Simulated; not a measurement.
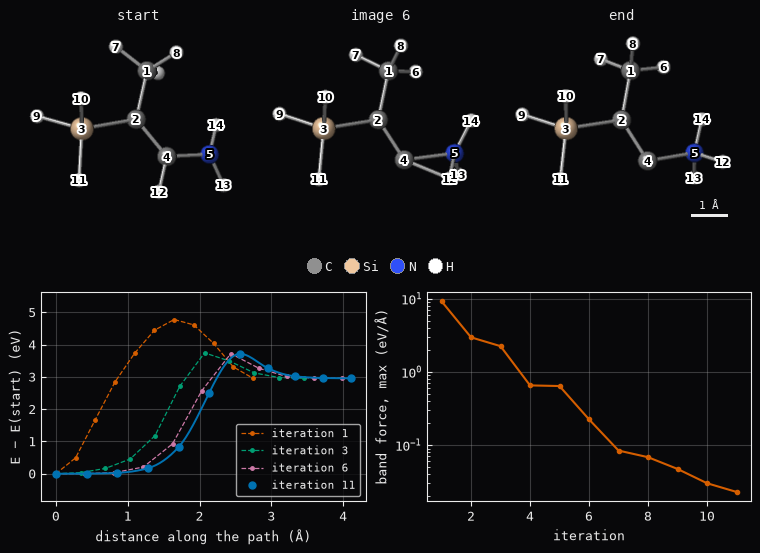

A search for the minimum-energy path of C3H9NSi by the nudged elastic band. Images are numbered from 0 (start) to 10 (end). The plot follows the band through its iterations. The picture is a ball-and-stick view, seen at a tilt.

All numbers below come from RKS PBE-D4/def2-SVP.

Input file:
```yaml
crystal:
  periodic: [false, false, false]
  atoms:
    - { symbol: C, position_ang: [-0.653323, 0.406894, 1.300037] }
    - { symbol: C, position_ang: [0.094768, -0.14083, 0.103694] }
    - { symbol: Si, position_ang: [1.220266, -1.611292, 0.284657] }
    - { symbol: C, position_ang: [-0.028511, 0.456573, -1.120924] }
    - { symbol: "N", position_ang: [-0.757918, 1.592663, -1.395004] }
    - { symbol: H, position_ang: [-1.724863, 0.612611, 1.065731] }
    - { symbol: H, position_ang: [-0.652866, -0.296257, 2.157596] }
    - { symbol: H, position_ang: [-0.216041, 1.362757, 1.67085] }
    - { symbol: H, position_ang: [0.489036, -2.817169, 0.83003] }
    - { symbol: H, position_ang: [2.365102, -1.361194, 1.24101] }
    - { symbol: H, position_ang: [1.80186, -1.969739, -1.060155] }
    - { symbol: H, position_ang: [0.516125, 0.057949, -1.994364] }
    - { symbol: H, position_ang: [-1.038022, 1.764662, -2.359579] }
    - { symbol: H, position_ang: [-1.428311, 1.913072, -0.69468] }
basis:
  gaussian: { orbitals: def2-SVP }
hamiltonian:
  xc: pbe
  dispersion: d4
neb:
  order_check: false
  images: 9
  f_tol: 0.03
  max_iterations: 60
  initial_path: linear
  final_atoms:
    - { symbol: C, position_ang: [-0.56430715, 0.38913884, 1.2140798] }
    - { symbol: C, position_ang: [0.16872284, -0.24046865, 0.04276298] }
    - { symbol: Si, position_ang: [1.26800062, -1.71918502, 0.41200994] }
    - { symbol: C, position_ang: [0.19286776, 0.07980911, -1.28269098] }
    - { symbol: "N", position_ang: [-0.7291477, 1.33658848, -1.57362807] }
    - { symbol: H, position_ang: [-1.21440278, 1.25749045, 0.95271738] }
    - { symbol: H, position_ang: [-1.2243635, -0.34631458, 1.72283704] }
    - { symbol: H, position_ang: [0.14482546, 0.75652266, 1.98765027] }
    - { symbol: H, position_ang: [0.4839694, -2.81746364, 1.102456] }
    - { symbol: H, position_ang: [2.36876938, -1.34816813, 1.38521222] }
    - { symbol: H, position_ang: [1.89256425, -2.28130847, -0.83079364] }
    - { symbol: H, position_ang: [-0.13050211, 2.05248801, -2.01315295] }
    - { symbol: H, position_ang: [-1.40532157, 1.05452262, -2.29971547] }
    - { symbol: H, position_ang: [-1.26437289, 1.79704831, -0.79084552] }
```

Run as
```bash
dft run input.yaml --threads 2 --pin off --max-ram 3072MiB --backend cpu --events-out ev --progress --plain --runs-dir out
```

Question: Judge this run.

Answer: The run is converged, with reservations. The band converged in 11 iterations. The largest component of the band force went from 9.3 to 0.023 eV/Å. The climbing image converged on the top of the path. Its curvatures weren't checked. The straight starting path can push atoms close together and costs iterations. The first iteration put the highest image at 4.78 eV. The highest point, image 6, lies 3.72 eV above the start and 0.76 eV above the end; the end is at +2.96 eV relative to the start.

The PBE-D4/def2-SVP path search behind this (14 atoms in its input) needed 2 min (wall time) on 2 threads of Intel Xeon 6975P-C (Granite Rapids), with a peak memory of 0.18 GiB. The host was shared with other jobs. The program was a development build.
